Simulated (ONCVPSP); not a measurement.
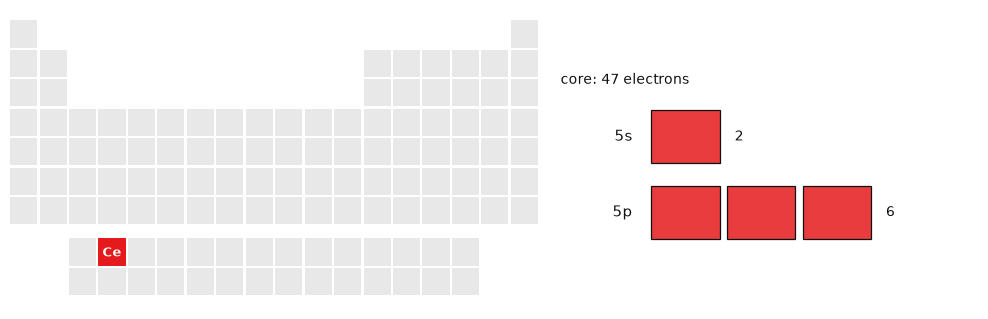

**Figure 1.** Left, the place of cerium in the periodic table; right, the valence shells of the reference configuration: a box for each of the 2l + 1 orbitals, shaded by the share of the shell that is filled, with the electron count at the right.

**Pseudopotential generation for Ce**

Cerium (Ce, Z = 58), core [Kr] 4d10 4f1, reference valence 5s2 5p6 (an ion of charge +3), valence charge 11. Computed at this level: ONCV potential, LDA (Perdew-Zunger), scalar-relativistic, made with ONCVPSP 4.0.1.

**The input**
```
# ATOM AND REFERENCE CONFIGURATION
# atsym  z   nc   nv     iexc    psfile
  Ce 58.00   10    2        3      upf
#
#   n    l    f
    1    0    2.00
    2    0    2.00
    2    1    6.00
    3    0    2.00
    3    1    6.00
    3    2   10.00
    4    0    2.00
    4    1    6.00
    4    2   10.00
    4    3    1.00
    5    0    2.00
    5    1    6.00
#
# PSEUDOPOTENTIAL AND OPTIMIZATION
# lmax
    2
#
#   l,   rc,      ep,       ncon, nbas, qcut
    0    2.35    0.00    4    7    3.20
    1    2.00    0.00    4    8    2.10
    2    2.00    0.41    4    7    2.90
#
# LOCAL POTENTIAL
# lloc, lpopt,  rc(5),   dvloc0
    2    5    2.00    0.00
#
# VANDERBILT-KLEINMAN-BYLANDER PROJECTORs
# l, nproj, debl
    0    2    3.50
    1    1    2.60
    2    0    3.40
#
# MODEL CORE CHARGE
# icmod, fcfact, rcfact
    0    0.00    0.00
#
# LOG DERIVATIVE ANALYSIS
# epsh1, epsh2, depsh
   -4.00    5.00    0.02
#
# OUTPUT GRID
# rlmax, drl
    6.00    0.01
#
# TEST CONFIGURATIONS
# ncnf
    4
# nvcnf
#   n    l    f
    4
    5    0    2.00
    5    1    6.00
    5    2    1.00
    6    0    2.00
#
    4
    5    0    2.00
    5    1    6.00
    5    2    1.00
    6    0    1.00
#
    3
    5    0    2.00
    5    1    6.00
    5    2    1.00
#
    3
    5    0    2.00
    5    1    6.00
    5    2    2.00
#
```

Hardware: 1 CPU thread, shared host.

Launched with:
```bash
oncvpsp.x < Ce.dat > Ce.out
```

**Log (extracts)**
```
ONCVPSP  (Optimized Norm-Conservinng Vanderbilt PSeudopotential)
scalar-relativistic version 4.0.1

#   n    l    f        energy (Ha)
    1    0    2.00    -1.4792965E+03
    2    0    2.00    -2.3763301E+02
    2    1    6.00    -2.1302083E+02
    3    0    2.00    -5.1836902E+01
    3    1    6.00    -4.4008772E+01
    3    2   10.00    -3.2860264E+01
    4    0    2.00    -1.1166704E+01
    4    1    6.00    -8.6088315E+00
    4    2   10.00    -4.9263913E+00
    4    3    1.00    -1.0650831E+00
    5    0    2.00    -2.3483436E+00
    5    1    6.00    -1.6939306E+00

Reference configufation results
  iterations    22
  all-electron total energy (Ha)   -8.85253033D+03

Begin loop to  construct optimized pseudo wave functions
and semi-local pseudopoentials for all angular momenta

WARNING wellstate: moderately localized bound state found for n= 6 l=  0
WARNING scattering state with energy  0.05000000
WARNING will be used for the first projector

   Wellstate for l =  0  n =  7
     eigenvalue =   0.0500
     asymptotic potential =   0.5500
     half-point radius =  4.0531

Calculating optimized projector #   1

 for l=   0

    Fraction of norm inside rc  0.945936
    Optimizing pswf for qcut=   3.19 a_B^-1,  ecut=   5.10 Ha
    Residual kinetic energy error=  2.94D-03 Ha

    Energy error per electron        Cutoff
         Ha          eV             Ha
         0.01000     0.27211        2.44
         0.00100     0.02721       12.48
         0.00010     0.00272       22.13
         0.00001     0.00027       30.27

Calculating optimized projector #   2

 for l=   0

    Fraction of norm inside rc  0.091508
    Optimizing pswf for qcut=   3.19 a_B^-1,  ecut=   5.10 Ha
    Residual kinetic energy error=  6.71D-03 Ha

    Energy error per electron        Cutoff
         Ha          eV             Ha
         0.01000     0.27211        3.82
         0.00100     0.02721       13.52
         0.00010     0.00272       28.23
         0.00001     0.00027       32.70

Calculating optimized projector #   1

 for l=   1

    Fraction of norm inside rc  0.724323
    Optimizing pswf for qcut=   2.11 a_B^-1,  ecut=   2.22 Ha
    Residual kinetic energy error=  1.45D-01 Ha

    Energy error per electron        Cutoff
         Ha          eV             Ha
         0.01000     0.27211        4.16
         0.00100     0.02721       12.29
         0.00010     0.00272       35.64
         0.00001     0.00027       52.62

WARNING wellstate: moderately localized bound state found for n= 5 l=  2
WARNING scattering state with energy  0.05000000
WARNING will be used for the first projector

   Wellstate for l =  2  n =  6
     eigenvalue =   0.0500
     asymptotic potential =   0.5500
     half-point radius =  3.2943

Calculating optimized projector #   1

 for l=   2

    Fraction of norm inside rc  0.131314
    Optimizing pswf for qcut=   2.90 a_B^-1,  ecut=   4.20 Ha
    Residual kinetic energy error=  3.20D-02 Ha

    Energy error per electron        Cutoff
         Ha          eV             Ha
         0.01000     0.27211        5.02
         0.00100     0.02721        7.22
         0.00010     0.00272       15.52
         0.00001     0.00027       31.17

Construct Vanderbilt / Kleinmman-Bylander projectors

B matrix Hermiticity error, ll=   0
   1   2   -1.8410E-04

  Orthonormal projector coefficients  2.2352E+00 -1.4304E+00

Pseudoatom total energy  -31.266570

Diagnostic tests using Vanderbilt-Kleinman-Bylander pseudopotentials
  1 or more projectors used as specified by nproj input data

   l    rcore       rmatch      e in        delta e   norm test  slope test

   0   2.3611069   2.4327953  -2.3483436   0.0000004   1.0001612   1.0001577
   0   2.3611069   2.4327953   0.0500000   0.0000130   0.9999867   0.9999867

   1   2.0089549   2.0699511  -1.6939306  -0.0000048   0.9999970   1.0000105

   2   2.0089549   2.0699511   0.0500000   0.0000014   1.0000014   1.0000014

 Testing for bound ghosts
   n   l    E NL Schr. Eq   E Basis Diag.   E Cutoff

   1   0       -2.348343       -2.348339     34.18

   2   1       -1.693935       -1.693913     55.16

 Testing for highly-localized positive-energy ghosts
       l    <radius>/rc     E Basis Diag.   E Cutoff

Test configuration 0

   n   l     f        eae           eps        diff
   1   0  2.0000-1479.29645256
   2   0  2.0000 -237.63300896
   2   1  6.0000 -213.02083271
   3   0  2.0000  -51.83690192
   3   1  6.0000  -44.00877198
   3   2 10.0000  -32.86026440
   4   0  2.0000  -11.16670396
   4   1  6.0000   -8.60883151
   4   2 10.0000   -4.92639129
   4   3  1.0000   -1.06508306
   5   0  2.0000   -2.34834358   -2.34834320    3.77D-07
   5   1  6.0000   -1.69393064   -1.69393543   -4.79D-06

    Total energies and differences
      AE_ref= -8.85253033D+03  AE_tst= -8.85253033D+03  dif=  0.00D+00
      PS_ref= -3.12665701D+01  PS_tst= -3.12665701D+01  dif= -2.84D-14
      PSP excitation error=  2.84D-14

Test configuration 1

   n   l     f        eae           eps        diff
   1   0  2.0000-1478.42181079
   2   0  2.0000 -236.75714388
   2   1  6.0000 -212.14500835
   3   0  2.0000  -50.96474001
   3   1  6.0000  -43.13658173
   3   2 10.0000  -31.98743437
   4   0  2.0000  -10.29798136
   4   1  6.0000   -7.74037385
   4   2 10.0000   -4.05845364
   4   3  1.0000   -0.20615020
   5   0  2.0000   -1.49653098   -1.49183282    4.70D-03
   5   1  6.0000   -0.85622088   -0.85324628    2.97D-03
   5   2  1.0000   -0.11699193   -0.11928041   -2.29D-03
   6   0  2.0000   -0.14280416   -0.14343960   -6.35D-04

    Total energies and differences
      AE_ref= -8.85253033D+03  AE_tst= -8.85388840D+03  dif= -1.36D+00
      PS_ref= -3.12665701D+01  PS_tst= -3.26306468D+01  dif= -1.36D+00
      PSP excitation error=  6.01D-03

Test configuration 2

   n   l     f        eae           eps        diff
   1   0  2.0000-1478.64374282
   2   0  2.0000 -236.97821525
   2   1  6.0000 -212.36612668
   3   0  2.0000  -51.18565372
   3   1  6.0000  -43.35749784
   3   2 10.0000  -32.20833147
   4   0  2.0000  -10.51874330
   4   1  6.0000   -7.96111422
   4   2 10.0000   -4.27911939
   4   3  1.0000   -0.42603120
   5   0  2.0000   -1.71627611   -1.71331012    2.97D-03
   5   1  6.0000   -1.07502353   -1.07307214    1.95D-03
   5   2  1.0000   -0.32169179   -0.32459247   -2.90D-03
   6   0  1.0000   -0.32166780   -0.32264471   -9.77D-04

    Total energies and differences
      AE_ref= -8.85253033D+03  AE_tst= -8.85365796D+03  dif= -1.13D+00
      PS_ref= -3.12665701D+01  PS_tst= -3.23993626D+01  dif= -1.13D+00
      PSP excitation error=  5.16D-03

Test configuration 3

   n   l     f        eae           eps        diff
   1   0  2.0000-1478.90219410
   2   0  2.0000 -237.23539125
   2   1  6.0000 -212.62337056
   3   0  2.0000  -51.44243760
   3   1  6.0000  -43.61428591
   3   2 10.0000  -32.46511732
   4   0  2.0000  -10.77509353
   4   1  6.0000   -8.21741126
   4   2 10.0000   -4.53526489
   4   3  1.0000   -0.68052077
   5   0  2.0000   -1.97008620   -1.96947190    6.14D-04
   5   1  6.0000   -1.32655717   -1.32583946    7.18D-04
   5   2  1.0000   -0.55240716   -0.55586240   -3.46D-03

    Total energies and differences
      AE_ref= -8.85253033D+03  AE_tst= -8.85324099D+03  dif= -7.11D-01
      PS_ref= -3.12665701D+01  PS_tst= -3.19811981D+01  dif= -7.15D-01
      PSP excitation error=  3.97D-03

Test configuration 4

   n   l     f        eae           eps        diff
   1   0  2.0000-1478.56929928
   2   0  2.0000 -236.90034073
   2   1  6.0000 -212.28843166
   3   0  2.0000  -51.10909926
   3   1  6.0000  -43.28093528
   3   2 10.0000  -32.13139237
   4   0  2.0000  -10.44268541
   4   1  6.0000   -7.88500486
   4   2 10.0000   -4.20280082
   4   3  1.0000   -0.35174890
   5   0  2.0000   -1.64281977   -1.64065034    2.17D-03
   5   1  6.0000   -1.00631114   -1.00391290    2.40D-03
   5   2  2.0000   -0.27244857   -0.27448050   -2.03D-03

    Total energies and differences
      AE_ref= -8.85253033D+03  AE_tst= -8.85364915D+03  dif= -1.12D+00
      PS_ref= -3.12665701D+01  PS_tst= -3.23921317D+01  dif= -1.13D+00
      PSP excitation error=  6.74D-03
```

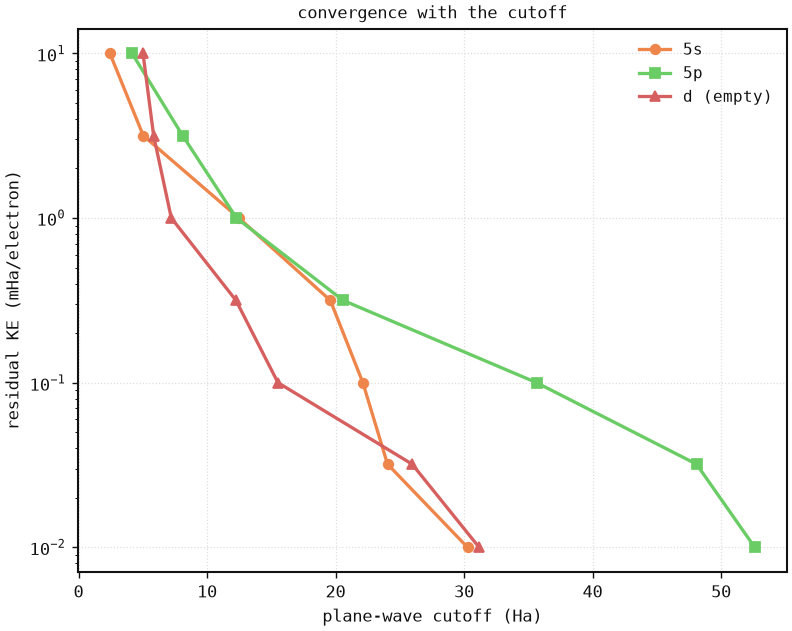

**Figure 2.** Residual kinetic energy of the pseudo-waves (the first of each channel, and further valence shells) beyond the plane-wave cutoff, as the generator prints it.

- Cutoffs for 1 mHa per electron: 5s: 12 Ha; 5p: 12 Ha; d (empty): 7.2 Ha.
- Cutoffs for the occupied states: 12 Ha for 1 mHa and 36 Ha for 0.1 mHa per electron. The first is set by 5s.

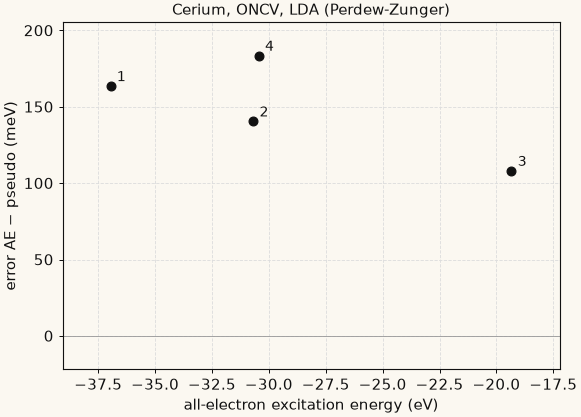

**Figure 3.** Errors, all-electron minus pseudo, of the energies of valence configurations relative to the unpolarised reference 5s2 5p6. Points: 1 = 5s2 5p6 5d1 6s2; 2 = 5s2 5p6 5d1 6s1; 3 = 5s2 5p6 5d1; 4 = 5s2 5p6 5d2.

- Worst configuration: 5s2 5p6 5d2 (charge +1): the error is +183 meV on an all-electron energy of -30.44 eV relative to the reference, or 0.6 %.
- Configurations within 10 meV and within 50 meV: 0 and 0 of 4.

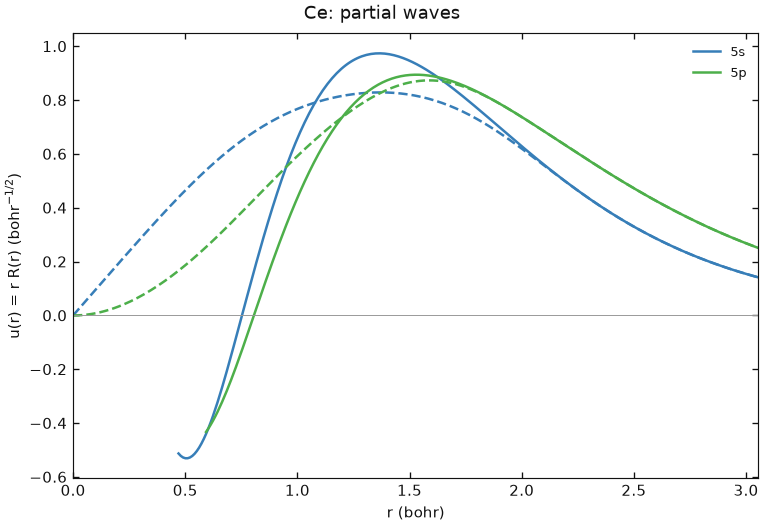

**Figure 4.** Pseudo-waves (dashed) against the all-electron radial functions (solid). The innermost oscillations of some all-electron curves aren't drawn. Reference configuration 5s2 5p6.

- Matching radii: 5s at 2.35 bohr; 5p at 2.00 bohr. The curves merge smoothly, so the plot gives these only roughly.
- Nodes of the pseudo-waves: 5s has no node; 5p has no node.
- Cutoffs needed: 12 Ha (loose) and 36 Ha (tight), as the cutoffs at which the residual kinetic energy of the hardest occupied pseudo-wave falls to 1 and 0.1 mHa per electron.

**Results in brief**

- outcome: generated
- cutoffs needed: 12 Ha and 36 Ha (the cutoffs at which the residual kinetic energy of the hardest occupied pseudo-wave falls to 1 and 0.1 mHa per electron)
- ghost test: no bound ghost flagged; no localised positive-energy state flagged
- largest excitation error: +183 meV (all-electron minus pseudo) for 5s2 5p6 5d2, out of 4 test configurations
- range over which the phases arctan(r R′/R) at the test radius agree within 0.05 rad (a looser test near the poles than one of phase shifts): s: up to about 1.9 Ha; p: up to about 0.1 Ha; d: up to about 2.6 Ha; f: not judged, local potential alone
- wall time: 3 s

**Remarks**

The scattering phases part by more than π/2 and stay apart in s from about 2.8 Ha: a level there is either far displaced or one that only the pseudo-atom has. Warnings of the program, in the generation or the tests: wellstate: moderately localized bound state found for n= 5 l= 2; wellstate: moderately localized bound state found for n= 6 l= 0. The open f shell is frozen into the core, so the potential fits one valence alone and carries no f magnetism.
